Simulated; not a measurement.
# Pd(100) / 4.5 Å / 7 layers Rh(100) / 4.5 Å / Pd(100) under bias, part 2 of 2

Aim: the current through Pd(100) / 4.5 Å / 7 layers Rh(100) / 4.5 Å / Pd(100) against voltage, with the density solved under bias.

unnamed code; plane-wave DFT, PBE, PAW files; density and current solved under bias between two reservoirs (Landauer), atoms on ideal sites; PAW set soft_1.

So far. Step 2 (With a voltage probe of 100 meV): The biased cycles converged, and the potential of a lead differs from one period to the next by at most 41 meV, within some hundredths of an eV as wanted.

### Step 3. Coherent transport alone

The probe is taken away, which leaves coherent transport: elastic scattering and the film's resonances stay, the loss of phase and energy in the film goes, and states bound in the film are filled by rule, by the side they lie on.

input.yaml reads:

```yaml
crystal:
  lattice:
    - [2.7505039575, 0.0, 0.0]
    - [0.0, 2.7505039575, 0.0]
    - [0.0, 0.0, 80.5839629381]
  atoms:
    - { symbol: Pd, position: [0.0, 0.0, 0.086865919] }
    - { symbol: Pd, position: [0.5, 0.5, 0.1110009942] }
    - { symbol: Pd, position: [0.0, 0.0, 0.1351360693] }
    - { symbol: Pd, position: [0.5, 0.5, 0.1592711444] }
    - { symbol: Pd, position: [0.0, 0.0, 0.1834062196] }
    - { symbol: Pd, position: [0.5, 0.5, 0.2075412947] }
    - { symbol: Pd, position: [0.0, 0.0, 0.2316763698] }
    - { symbol: Pd, position: [0.5, 0.5, 0.255811445] }
    - { symbol: Pd, position: [0.0, 0.0, 0.2799465201] }
    - { symbol: Pd, position: [0.5, 0.5, 0.3040815952] }
    - { symbol: Pd, position: [0.0, 0.0, 0.3282166704] }
    - { symbol: Pd, position: [0.5, 0.5, 0.3523517455] }
    - { symbol: Pd, position: [0.0, 0.0, 0.3764868206] }
    - { symbol: Rh, position: [0.5, 0.5, 0.4323291971] }
    - { symbol: Rh, position: [0.0, 0.0, 0.4548861314] }
    - { symbol: Rh, position: [0.5, 0.5, 0.4774430657] }
    - { symbol: Rh, position: [0.0, 0.0, 0.5] }
    - { symbol: Rh, position: [0.5, 0.5, 0.5225569343] }
    - { symbol: Rh, position: [0.0, 0.0, 0.5451138686] }
    - { symbol: Rh, position: [0.5, 0.5, 0.5676708029] }
    - { symbol: Pd, position: [0.0, 0.0, 0.6235131794] }
    - { symbol: Pd, position: [0.5, 0.5, 0.6476482545] }
    - { symbol: Pd, position: [0.0, 0.0, 0.6717833296] }
    - { symbol: Pd, position: [0.5, 0.5, 0.6959184048] }
    - { symbol: Pd, position: [0.0, 0.0, 0.7200534799] }
    - { symbol: Pd, position: [0.5, 0.5, 0.744188555] }
    - { symbol: Pd, position: [0.0, 0.0, 0.7683236302] }
    - { symbol: Pd, position: [0.5, 0.5, 0.7924587053] }
    - { symbol: Pd, position: [0.0, 0.0, 0.8165937804] }
    - { symbol: Pd, position: [0.5, 0.5, 0.8407288556] }
    - { symbol: Pd, position: [0.0, 0.0, 0.8648639307] }
    - { symbol: Pd, position: [0.5, 0.5, 0.8889990058] }
    - { symbol: Pd, position: [0.0, 0.0, 0.913134081] }
kpoints:
  mp_grid: { grid: [7, 7, 1] }
hamiltonian:
  xc: pbe
  pseudopotentials: { kind: paw, paw: { folder: soft_1 } }
scf:
  occupations: { method: fermi_dirac, width: 0.1 }
  max_iter: 80
output:
  current_voltage:
    leads: [[5, 7], [25, 27]]
    bias: [0.5]
    kmesh: [14, 14]
    de: 0.036
    electrode_ends: [12, 20]
  write_potential: true
  write_density: true
  volumetric_format: npy
```

Started as:

```
$ dft run input.yaml --threads 4 --pin off --max-ram 15360MiB --backend cpu --events-out ev --progress --plain --runs-dir out
```

Numbers of over 12 decimals in the logs are rounded to 6 here.

Output:

```text
[...]
Crystal: 33 atoms, lattice volume = 609.640 Å³
Basis set: ecut = 420 eV, 12169 PW (Γ)
Bands: 353, of which v1, the nominal top of the filled ones, is band 294 counted from 1 (293 counted from 0)
Symmetry: 16 space group operations
[...]
k-points: 10 of 49
[...]
SCF iter   1: F=—  HF=-226173.690701 eV  |F-HF|=—  |Δ(HF+E_count)|=         —  Δρ=1.97e-1  dr2=1.88e4  ethr=3.10e-3  ⟨swp⟩=5.9  Hψ=13878  notcnv=0  defer=129
[...]
SCF iter  17: F=-226112.010052 eV  HF=-226112.010052 eV  |F-HF|=4.11e-8  |Δ(HF+E_count)|=   5.94e-9  Δρ=1.55e-6  dr2=4.34e-8  ethr=1.70e-11  ⟨swp⟩=12.7  Hψ=12532  notcnv=0
SCF 1 converged in 17 iterations: F = -226112.010052 eV  dr2 = 4.34e-8
[...]
bias +0 V, iteration  1: dr2 4.99e-1 eV, mean Fermi level 14.8337 eV
bias +0 V, iteration  2: dr2 2.57e-2 eV, mean Fermi level 14.8323 eV
bias +0 V, iteration  3: dr2 7.10e-3 eV, mean Fermi level 14.8338 eV
bias +0 V, iteration  4: dr2 9.69e-4 eV, mean Fermi level 14.8333 eV
bias +0 V, iteration  5: dr2 2.68e-4 eV, mean Fermi level 14.8336 eV
bias +0 V, iteration  6: dr2 1.62e-5 eV, mean Fermi level 14.8337 eV
bias +0 V, iteration  7: dr2 5.24e-6 eV, mean Fermi level 14.8336 eV
bias +0 V, iteration  8: dr2 7.73e-7 eV, mean Fermi level 14.8336 eV
bias +0 V, iteration  9: dr2 1.55e-7 eV, mean Fermi level 14.8336 eV
bias +0 V, iteration 10: dr2 3.08e-8 eV, mean Fermi level 14.8336 eV
bias +0.5 V, iteration  1: dr2 4.00e3 eV, mean Fermi level 14.8899 eV
bias +0.5 V, iteration  2: dr2 9.33e2 eV, mean Fermi level 14.8308 eV
bias +0.5 V, iteration  3: dr2 1.52e1 eV, mean Fermi level 14.8317 eV
bias +0.5 V, iteration  4: dr2 5.62e0 eV, mean Fermi level 14.8266 eV
bias +0.5 V, iteration  5: dr2 4.02e-1 eV, mean Fermi level 14.8238 eV
bias +0.5 V, iteration  6: dr2 3.28e-1 eV, mean Fermi level 14.8243 eV
bias +0.5 V, iteration  7: dr2 4.18e-2 eV, mean Fermi level 14.8247 eV
bias +0.5 V, iteration  8: dr2 3.46e-3 eV, mean Fermi level 14.8249 eV
bias +0.5 V, iteration  9: dr2 1.23e-3 eV, mean Fermi level 14.8244 eV
bias +0.5 V, iteration 10: dr2 1.09e-4 eV, mean Fermi level 14.8243 eV
bias +0.5 V, iteration 11: dr2 7.58e-6 eV, mean Fermi level 14.8245 eV
bias +0.5 V, iteration 12: dr2 5.01e-6 eV, mean Fermi level 14.8245 eV
bias +0.5 V, iteration 13: dr2 3.52e-6 eV, mean Fermi level 14.8245 eV
bias +0.5 V, iteration 14: dr2 3.12e-7 eV, mean Fermi level 14.8245 eV
bias +0.5 V, iteration 15: dr2 3.69e-7 eV, mean Fermi level 14.8245 eV
bias +0.5 V, iteration 16: dr2 4.25e-8 eV, mean Fermi level 14.8245 eV
transmission: 245 of 2448 steps passed
transmission: 490 of 2448 steps passed
[...]
transmission: 2448 of 2448 steps passed
[...]
SCF converged after 17 iterations
Free energy (F): -226112.010052 eV
[...]
Internal energy: -226110.023409 eV  (E = F + TS)
E sigma→0 (E₀):  -226111.016731 eV
Entropy (-TS):   -1.986643 eV (-60.201 meV/atom)
Fermi energy:    14.830542 eV
[...]
--- Band table (eV; the first three rows and the last of 10) ---
  k-point 0: bands = [... 290 lower, 14.4991, 14.4991, 14.5882, 14.6052, 14.6052, 14.6940, 14.6940, 14.7441, ... 55 higher]
  k-point 1: bands = [... 290 lower, 14.2691, 14.2987, 14.4275, 14.4275, 14.5029, 14.5029, 14.5282, 14.5940, ... 55 higher]
  k-point 2: bands = [... 290 lower, 14.4239, 14.4408, 14.5644, 14.5644, 14.6159, 14.6159, 14.6221, 14.6952, ... 55 higher]
  k-point 9: bands = [... 290 lower, 15.2127, 15.2546, 15.2597, 15.2986, 15.4844, 15.7632, 15.9402, 17.2711, ... 55 higher]
--- Current–voltage curve ---
[...]
electrodes : end at 30.34 and 50.25 Å
  density    : 391 bands, filled at a thermal energy of 1.000e-1 eV; current at 300 K
[...]
At 0 V the conductance is 8.1103e-6 S, 1.0720e14 S/m².
  At 0.5 V, more electrons lie in bound states, which couple to no lead and are filled by their side, than have moved since 0 V: before a thin film that holds them the field can be low. See output.current_voltage.electrode_ends.
```

It took 28 min on 4 threads of Arm Neoverse N1, shared host; peak memory 6.4 GiB; 1.6 h of CPU time.

Numbers from this step:

```yaml
conductance_at_0_v: 1.07e14 S/m²
conductance_at_0_v_per_cell: 0.1047 G₀
current_at_0p5_v: 3.86e-6 A
voltage_drop_at_0p5_v: 0.4895 V
i_v_at_the_lowest_positive_bias_per_cell: 0.09958 G₀
```

Cell area 7.565 Å². The current through one cell, I by bias:

```tsv
bias (V)	current through one cell, I (μA)
0.000	0
0.500	3.86
```

Curves for up to five of the biases; the window between the two Fermi levels is ±V/2. Transmission per spin, zone mean against energy, zero at the mean Fermi level; read off at these points:

```tsv
energy (eV)	0 V	0.5 V
-0.540	-	0.145
-0.432	-	0.118
-0.288	0.0763	0.127
-0.216	0.186	0.0986
-0.180	0.177	0.124
-0.072	0.128	0.0488
0.000	0.106	0.115
0.072	0.113	0.115
0.180	0.0802	0.0736
0.288	0.163	0.117
0.432	-	0.0763
0.540	-	0.0688
```

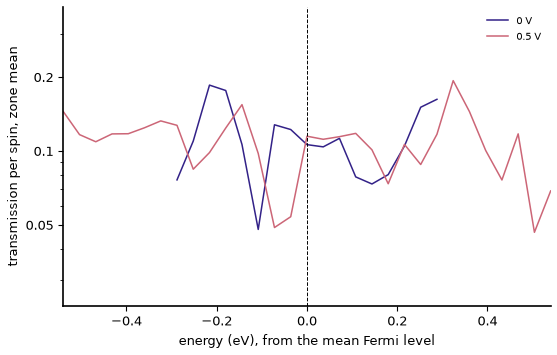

Transmission per spin, zone mean, plotted against energy.

Table of open channels of the leads at 0 V, zone mean by energy, zero at the Fermi level:

```tsv
energy (eV)	channels left	channels right
-0.288	2.24	2.24
-0.252	2.27	2.27
-0.216	2.51	2.51
-0.180	2.41	2.41
-0.144	2.37	2.37
-0.108	2.24	2.24
-0.072	2.10	2.10
-0.036	1.82	1.82
0.000	1.47	1.47
0.036	1.19	1.19
0.072	1.07	1.07
0.108	1.01	1.01
0.144	1.05	1.05
0.180	1.05	1.05
0.216	0.781	0.781
0.252	0.801	0.801
0.288	0.658	0.658
```

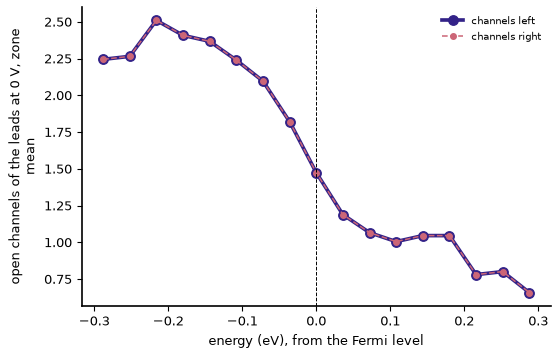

Open channels of the leads at 0 V, zone mean, plotted against energy.

The Hartree potential energy less that at 0 V, planar mean, 0.5 V by z:

```tsv
z (Å)	Hartree potential energy less that at 0 V, planar mean, 0.5 V (eV)
0	-0.0071
5	0.216
10	0.240
15	0.239
20	0.234
25	0.236
30	0.232
35	0.0493
40	0.0361
45	0.00298
50	-0.253
55	-0.253
60	-0.257
65	-0.254
70	-0.259
75	-0.250
80	-0.0337
```

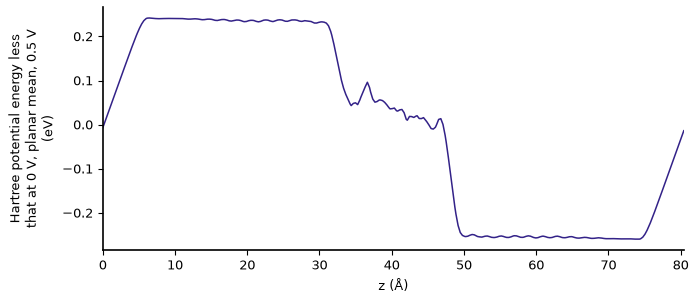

Hartree potential energy less that at 0 V, planar mean, 0.5 V against z.

The conductance at 0 V is 1.1e14 S/m², 14 % over the 9.4e13 S/m² of the last finished run.

### Step 4. Outcome

- conductance at 0 V, with the probe: 9.4e13 S/m²
- current density at 0.5 V, with the probe: 5.01e13 A/m²
- voltage drop at 0.5 V, with the probe: 0.488 V

**Reading.** With the voltage probe the junction passes 5.0e13 A/m² at 0.5 V and has a conductance of 9.4e13 S/m² at 0 V. With 0.092 G0 per surface cell the junction lies between tunnelling and contact. 97.7 % of the bias falls between the cuts in the two leads at 0.5 V, the rest at the reservoirs. On every other k-point the current with the probe differs by up to 8.9 % (at 0.5 V), a sign, though no proof, that the mesh serves. On every other k-point the current without the probe differs by up to 14 % (at 0.5 V), so the mesh isn't converged. With the voltage probe the current at 0.5 V is 0.982 times that of coherent transport alone, a difference no larger than the currents' own change on the half mesh. Rh(100) is stretched by 2.3 % in plane to fit Pd(100), at its own atomic volume.

[Logs are printed without paths, hosts, clocks, repeated set-up lines and the standing remarks that a program may print on its own settings, such as how far it seeks lower states.]

[Hosts, paths, dates, database ids (printed as entryN), source tags and the programs' standing remarks are cut or masked in the printed files.]
